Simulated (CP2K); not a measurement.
# PM6 run of CH6O3Sn (SMILES C[Sn](O)(O)O)

What is the vertical ionisation energy of CH6O3Sn at PM6? 

The results are computed with CP2K 2026.2.

4 further runs of the same task are left out: 2 that didn't finish, 2 set aside as unsound or not needed.

### Step 1. Starting point

CH6O3Sn has 11 atoms, charge 0, and is taken as a singlet. SMILES: `C[Sn](O)(O)O`. The shape is that of a PBE0-D4/def2-TZVP optimisation. This is one conformer, not always the lowest.

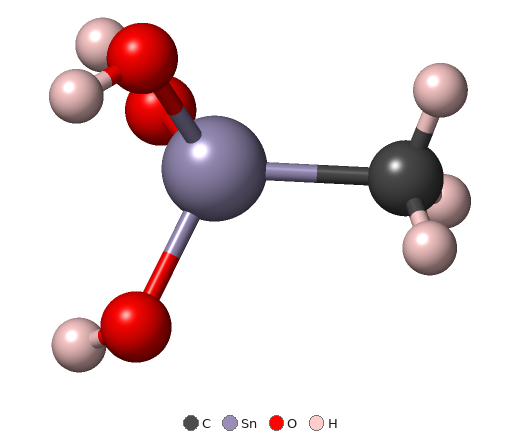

The structure, seen from a chosen angle (carbon dark grey, tin purple, oxygen red, hydrogen pink).

### Step 2. The energy at PM6

molecule.xyz

```xyz
11

C     -1.634780     0.821450     0.161210
Sn     0.242220    -0.121540    -0.023890
O      0.658370    -1.274060     1.505120
O      1.718000     1.160190    -0.160160
O      0.358560    -1.259930    -1.614460
H     -1.512400     1.751180     0.714920
H     -2.026840     1.031120    -0.832930
H     -2.314250     0.158830     0.695300
H      1.532360    -1.093390     1.861260
H      2.293460     0.964390    -0.904370
H      0.685300    -2.138250    -1.402000
```

molecule.inp

```
&GLOBAL
  PROJECT_NAME molecule
  RUN_TYPE ENERGY
  PRINT_LEVEL MEDIUM
&END GLOBAL

&FORCE_EVAL
  METHOD QUICKSTEP
  &DFT
    &QS
      METHOD PM6
      EPS_DEFAULT 1.0E-10
      &SE
        &COULOMB
          CUTOFF [angstrom] 50
          RC_RANGE [angstrom] 0
        &END COULOMB
        &EXCHANGE
          CUTOFF [angstrom] 50
          RC_RANGE [angstrom] 0
        &END EXCHANGE
      &END SE
    &END QS
    ! cluster boundary conditions
    &POISSON
      PERIODIC NONE
      POISSON_SOLVER ANALYTIC
    &END POISSON
    &SCF
      SCF_GUESS ATOMIC
      EPS_SCF 1.0E-07
      MAX_SCF 100
      &DIAGONALIZATION
        ALGORITHM STANDARD
      &END DIAGONALIZATION
      &MIXING
        METHOD DIRECT_P_MIXING
        ALPHA 0.4
      &END MIXING
    &END SCF
    ! extra output
    &PRINT
      &MOMENTS
        PERIODIC F
        REFERENCE COM
        MAX_MOMENT 1
      &END MOMENTS
      &MO ON
        ENERGIES T
        OCCUPATION_NUMBERS T
        NDIGITS 6
        &EACH
          QS_SCF 0
        &END EACH
        ADD_LAST NUMERIC
      &END MO
      &HIRSHFELD OFF
      &END HIRSHFELD
    &END PRINT
  &END DFT
  &SUBSYS
    ! box in angstrom
    &CELL
      ABC 20.6 19.9 19.5
      PERIODIC NONE
    &END CELL
    &TOPOLOGY
      COORD_FILE_NAME molecule.xyz
      COORD_FILE_FORMAT XYZ
      &CENTER_COORDINATES
      &END CENTER_COORDINATES
    &END TOPOLOGY
  &END SUBSYS
&END FORCE_EVAL
```

Launch:

```bash
$ OMP_NUM_THREADS=1 cp2k.psmp -i molecule.inp > molecule.out 2>&1
```

Log:

```text
CP2K| version string:                                       CP2K version 2026.2
[...]
 GLOBAL| Method name                                                        CP2K
[...]
 GLOBAL| Run type                                                         ENERGY
[...]
                             - Atoms:                                         11
[...]
                             - Spherical basis functions:                     26
[...]
 Number of electrons:                                                         32
[...]
     1 P_Mix/Diag. 0.40E+00    0.0     0.76989311       -35.3811270029 -3.54E+01
[...]
    19 DIIS/Diag.  0.65E-07    0.0     0.00000009       -42.3844676616 -4.26E-14
  *** SCF run converged in    19 steps ***
  Core-core repulsion energy [eV]:                           2168.48736177617320
  Core Hamiltonian energy [eV]:                             -1985.59395420152805
  Two-electron integral energy [eV]:                        -2672.46685334018048
  Electronic energy [eV]:                                   -3321.82738087161806
  Total energy [eV]:                                        -1153.34001909544486
  Atomic reference energy [eV]:                              1147.25008048409427
  Heat of formation [kcal/mol]:                              -140.43733176720642
[...]
 SE_DIPOLE| Moment [Debye]          0.01595638      -0.00675988      -0.00044478
 SE_DIPOLE| Derivative [a.u.]       0.00000000       0.00000000       0.00000000
 ENERGY| Total FORCE_EVAL ( QS ) energy [hartree]            -42.384467661594499
[...]
```

Run time: 2.4 s. Hardware: 1 thread of Intel Xeon at 2.70GHz, shared host; peak memory 0.19 GiB.

### Step 3. The doublet cation at the same level

molecule.xyz is that of step 2.

qs.inp

```
&global
 project_name qs
 run_type ENERGY
 print_level MEDIUM
&end
&force_eval
 method QUICKSTEP
 &dft
  charge 1
  multiplicity 2
  unrestricted_kohn_sham T
  # Quickstep
  &qs
   method PM6
   eps_default 1.0E-10
   &se
    &coulomb
     cutoff [angstrom] 50
     rc_range [angstrom] 0
    &end
    &exchange
     cutoff [angstrom] 50
     rc_range [angstrom] 0
    &end
   &end
  &end
  # isolated system
  &poisson
   periodic NONE
   poisson_solver ANALYTIC
  &end
  # SCF settings
  &scf
   scf_guess ATOMIC
   eps_scf 1.0E-07
   max_scf 40
   &ot
    minimizer CG
    preconditioner FULL_SINGLE_INVERSE
   &end
   &outer_scf
    eps_scf 1.0E-07
    max_scf 10
   &end
  &end
  # extra output
  &print
   &moments
    periodic F
    reference COM
    max_moment 1
   &end
   &mo_cubes
    nlumo 3
    nhomo -1
    write_cube F
   &end
   &hirshfeld OFF
   &end
  &end
 &end
 # atoms, cell and kinds
 &subsys
  &cell
   abc 20.6 19.9 19.5
   periodic NONE
  &end
  &topology
   coord_file_name molecule.xyz
   coord_file_format XYZ
   &center_coordinates
   &end
  &end
 &end
&end
```

Launch:

```bash
$ OMP_NUM_THREADS=1 cp2k.psmp -i qs.inp -o qs.out
```

Log:

```text
CP2K| version string:                                       CP2K version 2026.2
[...]
 GLOBAL| Method name                                                        CP2K
[...]
 GLOBAL| Run type                                                         ENERGY
[...]
                             - Atoms:                                         11
[...]
                             - Spherical basis functions:                     26
[...]
 Number of electrons:                                                         16
[...]
     1 OT CG       0.80E-01    0.1     0.13148039       -36.1146854865 -3.61E+01
[...]
    40 OT CG       0.79E+00    0.0     0.00000007       -41.9758074004 -3.41E-12
  *** SCF run converged in    40 steps ***
  Core-core repulsion energy [eV]:                           2168.48736177617320
  Core Hamiltonian energy [eV]:                             -1933.98880379405841
  Two-electron integral energy [eV]:                        -2753.43673168730083
  Electronic energy [eV]:                                   -3310.70716963770883
  Total energy [eV]:                                        -1142.21980786153563
  Atomic reference energy [eV]:                              1147.25008048409427
  Heat of formation [kcal/mol]:                               116.00085161073001
[...]
 SE_DIPOLE| Moment [Debye]          1.73649326      -0.87292689      -0.16736066
 SE_DIPOLE| Derivative [a.u.]       0.00000000       0.00000000       0.00000000
 *** WARNING in qs_scf_post_se.F:140 :: Printing of MO cube files not ***
 *** implemented for Semi-Empirical method.                           ***
 ENERGY| Total FORCE_EVAL ( QS ) energy [hartree]            -41.975807400413771
[...]
```

Wall time 6 s (1 thread of Intel Xeon at 2.70GHz, shared host); peak memory 0.19 GiB.

### Step 4. What came out

At PM6:

| quantity | value |
| --- | --- |
| singlet CH6O3Sn: total energy | -42.38447 Eh |
| singlet CH6O3Sn: dipole moment | 0.02 D |
| singlet CH6O3Sn: HOMO energy | -11.32 eV |
| singlet CH6O3Sn: heat of formation | -140.4 kcal/mol |
| doublet cation: total energy | -41.97581 Eh |
| doublet cation: heat of formation | 116.0 kcal/mol |
| vertical ionisation energy (to the doublet cation) | 11.120 eV |

**Reading.** Removing an electron at fixed nuclei costs 11.12 eV (256 kcal/mol).
